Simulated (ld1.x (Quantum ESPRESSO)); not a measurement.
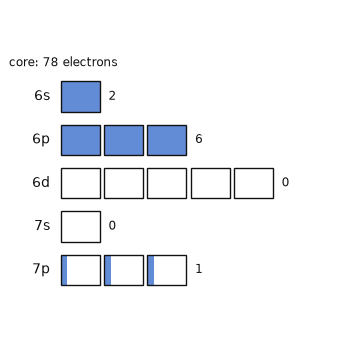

Fig. 1: The valence shells of the reference configuration: a box for each of the 2l + 1 orbitals, shaded by the share of the shell that is filled, with the electron count at the right.

## Fr: pseudopotential generation

System: francium (Fr, Z = 87), core [Xe] 4f14 5d10, reference valence 6s2 6p6 6d0 7s0 7p1, valence charge 9.
Method: TM potential, BLYP, fully relativistic, made with ld1.x (Quantum ESPRESSO) 7.5.

## The input
```
 &input
   title='Fr', zed=87., rel=2, dft='BLYP', iswitch=3,
   config='[Rn] 6d0 7s0 7p1', rel_dist='average',
   nld=5, rlderiv=4.55, eminld=-4.0, emaxld=5.0, deld=0.02
 /
 &inputp
   pseudotype=2, tm=.true., lloc=2,
   nlcc=.false.,
   file_pseudopw='Fr.UPF', file_wfcaegen='ae.wfc', file_wfcncgen='nc.wfc', file_beta='beta', file_chi='chi'
 /
3
6S  1  0   2.00   0.00  2.90  2.90  0.0
6P  2  1   6.00   0.00  4.18  4.18  0.0
6D  3  2   0.00   0.00  4.00  4.00  0.0
 &test
   configts(1)='6s2 6p6 6d0 7s0 7p1'
 /
```

Run as:
```bash
ld1.x < Fr.in > Fr.out
```

## Output
```
     Program LD1 v.7.5
 classical turning point too close to mesh           7           1           1
 classical turning point too close to mesh           7           1          -2
     --------------------------- All-electron run ----------------------------

     Fr
     dirac relativistic calculation

     atomic number is 87.00
     dft =BLYP   lsd =0 sic =0 latt =0  beta=0.20 tr2=1.0E-14
     Exchange-correlation= BLYP
                           (   1   3   1   3   0   0   0)
     mesh =1287 r(mesh) = 100.39294 a.u. xmin = -7.00 dx = 0.01250
     1 Ry =  13.60569312 eV, c = 137.03599908

     n l j   nl                  e(Ry)          e(Ha)          e(eV)
     Spin orbit split results
     1 0 0.5 1S 1( 2.00)     -7439.6414     -3719.8207   -101221.4778
     2 0 0.5 2S 1( 2.00)     -1359.6459      -679.8230    -18498.9249
     2 1 0.5 2P 1( 2.00)     -1308.3810      -654.1905    -17801.4303
     2 1 1.5 2P 1( 4.00)     -1094.4265      -547.2133    -14890.4314
     3 0 0.5 3S 1( 2.00)      -335.3504      -167.6752     -4562.6750
     3 1 0.5 3P 1( 2.00)      -312.1560      -156.0780     -4247.0994
     3 1 1.5 3P 1( 4.00)      -263.6071      -131.8035     -3586.5572
     4 0 0.5 4S 1( 2.00)       -81.1557       -40.5779     -1104.1801
     4 1 0.5 4P 1( 2.00)       -70.9071       -35.4536      -964.7409
     4 1 1.5 4P 1( 4.00)       -58.6234       -29.3117      -797.6126
     3 2 1.5 3D 1( 4.00)      -226.2363      -113.1181     -3078.1011
     3 2 2.5 3D 1( 6.00)      -216.1242      -108.0621     -2940.5195
     5 0 0.5 5S 1( 2.00)       -16.3132        -8.1566      -221.9521
     5 1 0.5 5P 1( 2.00)       -12.5530        -6.2765      -170.7925
     5 1 1.5 5P 1( 4.00)        -9.9174        -4.9587      -134.9330
     4 2 1.5 4D 1( 4.00)       -42.1180       -21.0590      -573.0447
     4 2 2.5 4D 1( 6.00)       -39.8341       -19.9170      -541.9705
     6 0 0.5 6S 1( 2.00)        -2.1676        -1.0838       -29.4918
     5 2 1.5 5D 1( 4.00)        -4.5094        -2.2547       -61.3539
     5 2 2.5 5D 1( 6.00)        -4.1444        -2.0722       -56.3873
     4 3 2.5 4F 1( 6.00)       -18.2546        -9.1273      -248.3659
     4 3 3.5 4F 1( 8.00)       -17.6945        -8.8473      -240.7465
     6 1 0.5 6P 1( 2.00)        -1.2309        -0.6155       -16.7478
     6 1 1.5 6P 1( 4.00)        -0.8930        -0.4465       -12.1505
     6 2 1.5 6D 1( 0.00)        -0.0721        -0.0360        -0.9808
     6 2 2.5 6D 1( 0.00)        -0.0637        -0.0319        -0.8673
     7 0 0.5 7S 1( 0.00)        -0.2140        -0.1070        -2.9122
     7 1 0.5 7P 1( 0.33)        -0.0952        -0.0476        -1.2955
     7 1 1.5 7P 1( 0.67)        -0.0765        -0.0382        -1.0404
     Averaged results
     1 0     1S 1( 2.00)     -7439.6414     -3719.8207   -101221.4778
     2 0     2S 1( 2.00)     -1359.6459      -679.8230    -18498.9249
     2 1     2P 1( 6.00)     -1165.7447      -582.8723    -15860.7643
     3 0     3S 1( 2.00)      -335.3504      -167.6752     -4562.6750
     3 1     3P 1( 6.00)      -279.7901      -139.8950     -3806.7379
     4 0     4S 1( 2.00)       -81.1557       -40.5779     -1104.1801
     4 1     4P 1( 6.00)       -62.7180       -31.3590      -853.3220
     3 2     3D 1(10.00)      -220.1690      -110.0845     -2995.5522
     5 0     5S 1( 2.00)       -16.3132        -8.1566      -221.9521
     5 1     5P 1( 6.00)       -10.7959        -5.3980      -146.8862
     4 2     4D 1(10.00)       -40.7477       -20.3738      -554.4001
     6 0     6S 1( 2.00)        -2.1676        -1.0838       -29.4918
     5 2     5D 1(10.00)        -4.2904        -2.1452       -58.3739
     4 3     4F 1(14.00)       -17.9345        -8.9673      -244.0120
     6 1     6P 1( 6.00)        -1.0057        -0.5028       -13.6830
     6 2     6D 1( 0.00)        -0.0671        -0.0335        -0.9127
     7 0     7S 1( 0.00)        -0.2140        -0.1070        -2.9122
     7 1     7P 1( 1.00)        -0.0827        -0.0414        -1.1254

     final scf error:  7.4E-15 reached in  37 iterations

     Etot =  -48659.788869 Ry,  -24329.894435 Ha, -662050.154782 eV

     Ekin =   58066.862520 Ry,   29033.431260 Ha,  790039.912064 eV
     Encl = -124291.748773 Ry,  -62145.874387 Ha,-1691075.391529 eV
     Eh   =   18433.441168 Ry,    9216.720584 Ha,  250799.743729 eV
     Exc  =    -868.343784 Ry,    -434.171892 Ha,  -11814.419047 eV

     normalization and overlap integrals

     s(1S/1S) =  1.000000  <r> =   0.0148  <r2> =    0.0003  r(max) =   0.0090
     s(2S/2S) =  1.000000  <r> =   0.0614  <r2> =    0.0045  r(max) =   0.0528
     s(2P/2P) =  1.000000  <r> =   0.0501  <r2> =    0.0032  r(max) =   0.0386
     s(2P/2P) =  1.000000  <r> =   0.0597  <r2> =    0.0043  r(max) =   0.0466
     s(3S/3S) =  1.000000  <r> =   0.1598  <r2> =    0.0294  r(max) =   0.1491
     s(3P/3P) =  1.000000  <r> =   0.1506  <r2> =    0.0265  r(max) =   0.1383
     s(3P/3P) =  1.000000  <r> =   0.1679  <r2> =    0.0328  r(max) =   0.1548
     s(4S/4S) =  1.000000  <r> =   0.3499  <r2> =    0.1384  r(max) =   0.3317
     s(4P/4P) =  1.000000  <r> =   0.3495  <r2> =    0.1392  r(max) =   0.3276
     s(4P/4P) =  1.000000  <r> =   0.3850  <r2> =    0.1684  r(max) =   0.3621
     s(3D/3D) =  1.000000  <r> =   0.1453  <r2> =    0.0248  r(max) =   0.1205
     s(3D/3D) =  1.000000  <r> =   0.1505  <r2> =    0.0264  r(max) =   0.1236
     s(5S/5S) =  1.000000  <r> =   0.7503  <r2> =    0.6298  r(max) =   0.7023
     s(5P/5P) =  1.000000  <r> =   0.7891  <r2> =    0.7001  r(max) =   0.7291
     s(5P/5P) =  1.000000  <r> =   0.8720  <r2> =    0.8548  r(max) =   0.8058
     s(4D/4D) =  1.000000  <r> =   0.3850  <r2> =    0.1710  r(max) =   0.3531
     s(4D/4D) =  1.000000  <r> =   0.3960  <r2> =    0.1807  r(max) =   0.3621
     s(6S/6S) =  1.000000  <r> =   1.7636  <r2> =    3.4893  r(max) =   1.5826
     s(5D/5D) =  1.000000  <r> =   1.0171  <r2> =    1.1815  r(max) =   0.8906
     s(5D/5D) =  1.000000  <r> =   1.0500  <r2> =    1.2599  r(max) =   0.9246
     s(4F/4F) =  1.000000  <r> =   0.3945  <r2> =    0.1840  r(max) =   0.3116
     s(4F/4F) =  1.000000  <r> =   0.4002  <r2> =    0.1892  r(max) =   0.3156
     s(6P/6P) =  1.000000  <r> =   2.0508  <r2> =    4.7662  r(max) =   1.7711
     s(6P/6P) =  1.000000  <r> =   2.3455  <r2> =    6.2523  r(max) =   2.0069
     s(6D/6D) =  1.000000  <r> =   5.5166  <r2> =   38.0819  r(max) =   3.6114
     s(6D/6D) =  1.000000  <r> =   5.9349  <r2> =   43.9659  r(max) =   3.8927
     s(7S/7S) =  1.000000  <r> =   5.2336  <r2> =   31.1927  r(max) =   4.3562
     s(7P/7P) =  1.000000  <r> =   7.2998  <r2> =   60.9613  r(max) =   6.1817
     s(7P/7P) =  1.000000  <r> =   8.2548  <r2> =   77.5260  r(max) =   7.0929

     ------------------------ End of All-electron run ------------------------

     --------------------- Generating NC pseudopotential ---------------------

      Generating local pot.: lloc=2, j= 1.50, matching radius rcloc =   4.0000

      Generating local pot.: lloc=2, j= 2.50, matching radius rcloc =   4.0000

     Fully relativistic calculation: |psi|^2

     Wfc 6S LC norm =  0.99980734 SC norm =  0.00019266 missing  0.00000000

     Wfc 6P LC norm =  0.99985930 SC norm =  0.00014068 missing  0.00000001

     Wfc 6P LC norm =  0.99989312 SC norm =  0.00010678 missing  0.00000010

      Wfc   6S  rcut= 2.884  Using Troullier-Martins method

      Wfc   6P  rcut= 4.196  Using Troullier-Martins method

      Wfc   6P  rcut= 4.196  Using Troullier-Martins method

     ------------------- End of pseudopotential generation -------------------

 classical turning point too close to mesh           7           1           1
 classical turning point too close to mesh           7           1          -2
     --------------------------- All-electron run ----------------------------

     Fr
     dirac relativistic calculation

     atomic number is 87.00
     dft =BLYP   lsd =0 sic =0 latt =0  beta=0.20 tr2=1.0E-14
     Exchange-correlation= BLYP
                           (   1   3   1   3   0   0   0)
     mesh =1287 r(mesh) = 100.39294 a.u. xmin = -7.00 dx = 0.01250
     1 Ry =  13.60569312 eV, c = 137.03599908

     n l j   nl                  e(Ry)          e(Ha)          e(eV)
     Spin orbit split results
     1 0 0.5 1S 1( 2.00)     -7439.6414     -3719.8207   -101221.4778
     2 0 0.5 2S 1( 2.00)     -1359.6459      -679.8230    -18498.9249
     2 1 0.5 2P 1( 2.00)     -1308.3810      -654.1905    -17801.4303
     2 1 1.5 2P 1( 4.00)     -1094.4265      -547.2133    -14890.4314
     3 0 0.5 3S 1( 2.00)      -335.3504      -167.6752     -4562.6750
     3 1 0.5 3P 1( 2.00)      -312.1560      -156.0780     -4247.0994
     3 1 1.5 3P 1( 4.00)      -263.6071      -131.8035     -3586.5572
     4 0 0.5 4S 1( 2.00)       -81.1557       -40.5779     -1104.1801
     4 1 0.5 4P 1( 2.00)       -70.9071       -35.4536      -964.7409
     4 1 1.5 4P 1( 4.00)       -58.6234       -29.3117      -797.6126
     3 2 1.5 3D 1( 4.00)      -226.2363      -113.1181     -3078.1011
     3 2 2.5 3D 1( 6.00)      -216.1242      -108.0621     -2940.5195
     5 0 0.5 5S 1( 2.00)       -16.3132        -8.1566      -221.9521
     5 1 0.5 5P 1( 2.00)       -12.5530        -6.2765      -170.7925
     5 1 1.5 5P 1( 4.00)        -9.9174        -4.9587      -134.9330
     4 2 1.5 4D 1( 4.00)       -42.1180       -21.0590      -573.0447
     4 2 2.5 4D 1( 6.00)       -39.8341       -19.9170      -541.9705
     6 0 0.5 6S 1( 2.00)        -2.1676        -1.0838       -29.4918
     5 2 1.5 5D 1( 4.00)        -4.5094        -2.2547       -61.3539
     5 2 2.5 5D 1( 6.00)        -4.1444        -2.0722       -56.3873
     4 3 2.5 4F 1( 6.00)       -18.2546        -9.1273      -248.3659
     4 3 3.5 4F 1( 8.00)       -17.6945        -8.8473      -240.7465
     6 1 0.5 6P 1( 2.00)        -1.2309        -0.6155       -16.7478
     6 1 1.5 6P 1( 4.00)        -0.8930        -0.4465       -12.1505
     6 2 1.5 6D 1( 0.00)        -0.0721        -0.0360        -0.9808
     6 2 2.5 6D 1( 0.00)        -0.0637        -0.0319        -0.8673
     7 0 0.5 7S 1( 0.00)        -0.2140        -0.1070        -2.9122
     7 1 0.5 7P 1( 0.33)        -0.0952        -0.0476        -1.2955
     7 1 1.5 7P 1( 0.67)        -0.0765        -0.0382        -1.0404
     Averaged results
     1 0     1S 1( 2.00)     -7439.6414     -3719.8207   -101221.4778
     2 0     2S 1( 2.00)     -1359.6459      -679.8230    -18498.9249
     2 1     2P 1( 6.00)     -1165.7447      -582.8723    -15860.7643
     3 0     3S 1( 2.00)      -335.3504      -167.6752     -4562.6750
     3 1     3P 1( 6.00)      -279.7901      -139.8950     -3806.7379
     4 0     4S 1( 2.00)       -81.1557       -40.5779     -1104.1801
     4 1     4P 1( 6.00)       -62.7180       -31.3590      -853.3220
     3 2     3D 1(10.00)      -220.1690      -110.0845     -2995.5522
     5 0     5S 1( 2.00)       -16.3132        -8.1566      -221.9521
     5 1     5P 1( 6.00)       -10.7959        -5.3980      -146.8862
     4 2     4D 1(10.00)       -40.7477       -20.3738      -554.4001
     6 0     6S 1( 2.00)        -2.1676        -1.0838       -29.4918
     5 2     5D 1(10.00)        -4.2904        -2.1452       -58.3739
     4 3     4F 1(14.00)       -17.9345        -8.9673      -244.0120
     6 1     6P 1( 6.00)        -1.0057        -0.5028       -13.6830
     6 2     6D 1( 0.00)        -0.0671        -0.0335        -0.9127
     7 0     7S 1( 0.00)        -0.2140        -0.1070        -2.9122
     7 1     7P 1( 1.00)        -0.0827        -0.0414        -1.1254

     final scf error:  7.4E-15 reached in  37 iterations

     Etot =  -48659.788869 Ry,  -24329.894435 Ha, -662050.154782 eV

     Ekin =   58066.862520 Ry,   29033.431260 Ha,  790039.912064 eV
     Encl = -124291.748773 Ry,  -62145.874387 Ha,-1691075.391529 eV
     Eh   =   18433.441168 Ry,    9216.720584 Ha,  250799.743729 eV
     Exc  =    -868.343784 Ry,    -434.171892 Ha,  -11814.419047 eV

     normalization and overlap integrals

     s(1S/1S) =  1.000000  <r> =   0.0148  <r2> =    0.0003  r(max) =   0.0090
     s(2S/2S) =  1.000000  <r> =   0.0614  <r2> =    0.0045  r(max) =   0.0528
     s(2P/2P) =  1.000000  <r> =   0.0501  <r2> =    0.0032  r(max) =   0.0386
     s(2P/2P) =  1.000000  <r> =   0.0597  <r2> =    0.0043  r(max) =   0.0466
     s(3S/3S) =  1.000000  <r> =   0.1598  <r2> =    0.0294  r(max) =   0.1491
     s(3P/3P) =  1.000000  <r> =   0.1506  <r2> =    0.0265  r(max) =   0.1383
     s(3P/3P) =  1.000000  <r> =   0.1679  <r2> =    0.0328  r(max) =   0.1548
     s(4S/4S) =  1.000000  <r> =   0.3499  <r2> =    0.1384  r(max) =   0.3317
     s(4P/4P) =  1.000000  <r> =   0.3495  <r2> =    0.1392  r(max) =   0.3276
     s(4P/4P) =  1.000000  <r> =   0.3850  <r2> =    0.1684  r(max) =   0.3621
     s(3D/3D) =  1.000000  <r> =   0.1453  <r2> =    0.0248  r(max) =   0.1205
     s(3D/3D) =  1.000000  <r> =   0.1505  <r2> =    0.0264  r(max) =   0.1236
     s(5S/5S) =  1.000000  <r> =   0.7503  <r2> =    0.6298  r(max) =   0.7023
     s(5P/5P) =  1.000000  <r> =   0.7891  <r2> =    0.7001  r(max) =   0.7291
     s(5P/5P) =  1.000000  <r> =   0.8720  <r2> =    0.8548  r(max) =   0.8058
     s(4D/4D) =  1.000000  <r> =   0.3850  <r2> =    0.1710  r(max) =   0.3531
     s(4D/4D) =  1.000000  <r> =   0.3960  <r2> =    0.1807  r(max) =   0.3621
     s(6S/6S) =  1.000000  <r> =   1.7636  <r2> =    3.4893  r(max) =   1.5826
     s(5D/5D) =  1.000000  <r> =   1.0171  <r2> =    1.1815  r(max) =   0.8906
     s(5D/5D) =  1.000000  <r> =   1.0500  <r2> =    1.2599  r(max) =   0.9246
     s(4F/4F) =  1.000000  <r> =   0.3945  <r2> =    0.1840  r(max) =   0.3116
     s(4F/4F) =  1.000000  <r> =   0.4002  <r2> =    0.1892  r(max) =   0.3156
     s(6P/6P) =  1.000000  <r> =   2.0508  <r2> =    4.7662  r(max) =   1.7711
     s(6P/6P) =  1.000000  <r> =   2.3455  <r2> =    6.2523  r(max) =   2.0069
     s(6D/6D) =  1.000000  <r> =   5.5166  <r2> =   38.0819  r(max) =   3.6114
     s(6D/6D) =  1.000000  <r> =   5.9349  <r2> =   43.9659  r(max) =   3.8927
     s(7S/7S) =  1.000000  <r> =   5.2336  <r2> =   31.1927  r(max) =   4.3562
     s(7P/7P) =  1.000000  <r> =   7.2998  <r2> =   60.9613  r(max) =   6.1817
     s(7P/7P) =  1.000000  <r> =   8.2548  <r2> =   77.5260  r(max) =   7.0929

     ------------------------ End of All-electron run ------------------------

     Computing logarithmic derivative in   4.55107

       Warning: n=1, l=0 expected 0 nodes, found 1
       Setting wfc to zero for this iteration
       (This warning will only be printed once per wavefunction)

       Warning: n=2, l=1 expected 0 nodes, found 1
       Setting wfc to zero for this iteration
       (This warning will only be printed once per wavefunction)

     Message from routine run_pseudo:
     Warning: convergence not achieved
     Computing logarithmic derivative in   4.55107
     Computing the partial wave expansion
     R is outside the sphere for l=    0 j= 0.50
     R is outside the sphere for l=    1 j= 0.50
     R is outside the sphere for l=    1 j= 1.50
       no projector for channel:   2
       no projector for channel:   2

     ---------------------- Testing the pseudopotential ----------------------

     Fr
     dirac relativistic calculation

     atomic number is 87.00   valence charge is  9.00
     dft =BLYP   lsd =0 sic =0 latt =0  beta=0.20 tr2=1.0E-14
     mesh =1287 r(mesh) = 100.39294 xmin = -7.00 dx = 0.01250

     n l  j  nl             e AE (Ry)       e PS (Ry)    De AE-PS (Ry)
     1 0 0.5 6S   1( 2.00)       -2.16760       -2.16760       -0.00000
     2 1 0.5 6P   1( 2.00)       -1.23094       -1.23094       -0.00000
     2 1 1.5 6P   1( 4.00)       -0.89305       -0.89305       -0.00000
     3 2 1.5 6D   1( 0.00)       -0.07208       -0.06686       -0.00523  !
     3 2 2.5 6D   1( 0.00)       -0.06375       -0.06686        0.00311
     2 0 0.5 7S   1( 0.00)       -0.21404       -0.23839        0.02435  !
     3 1 0.5 7P   1( 0.33)       -0.09522       -0.09579        0.00057
     3 1 1.5 7P   1( 0.67)       -0.07646       -0.07773        0.00127

     eps = 1.7E-09  iter =201

     Etot =  -48659.788869 Ry,  -24329.894435 Ha, -662050.154782 eV
     Etotps =   -38.891562 Ry,     -19.445781 Ha,    -529.146659 eV

     Ekin =       8.588198 Ry,       4.294099 Ha,     116.848392 eV
     Encl =     -67.858021 Ry,     -33.929011 Ha,    -923.255412 eV
     Ehrt =      30.115150 Ry,      15.057575 Ha,     409.737483 eV
     Ecxc =      -5.663470 Ry,      -2.831735 Ha,     -77.055441 eV
     Epseu=      -4.073418 Ry,      -2.036709 Ha,     -55.421681 eV

     ---------------------- End of pseudopotential test ----------------------
```

## Outcome

| quantity | value |
| --- | --- |
| outcome | not converged |
| hardware | 1 CPU thread, shared host |
| wall time | 1.2 s |

## What went wrong

The pseudo-atom did not reach self-consistency.
